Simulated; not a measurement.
# Bands of honeycomb SnTe monolayer along high-symmetry lines

Honeycomb SnTe monolayer, with a = 4.118 Å in the plane. The plot shows bands calculated with the PBE functional (a plane-wave cutoff of 420 eV and 12 × 12 × 1 k-points). Zero is the top of the valence band.

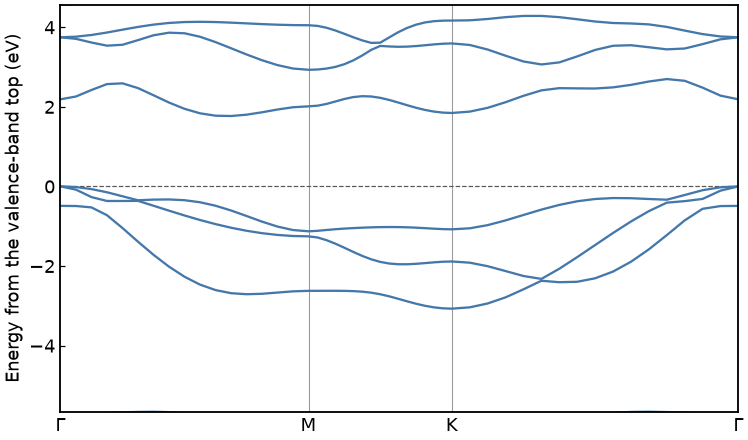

On the lines shown, the highest filled state is at Γ, the lowest empty one between M and Γ (about 31 % of the way from M). The gap between them is 1.77 eV and indirect; the smallest vertical gap is 2.19 eV, at Γ. The top valence bands (3 of them) reach down to −3.1 eV. Gaps from PBE tend to fall short of measured ones, often by a third or more. Spin–orbit coupling is left out.

Run time: 16 s on 2 threads of Arm Neoverse V1, shared host (SCF, bands and DOS, PBE-D3(BJ), SnTe, 2 atoms, k-mesh 12×12×1, cutoff 420 eV).
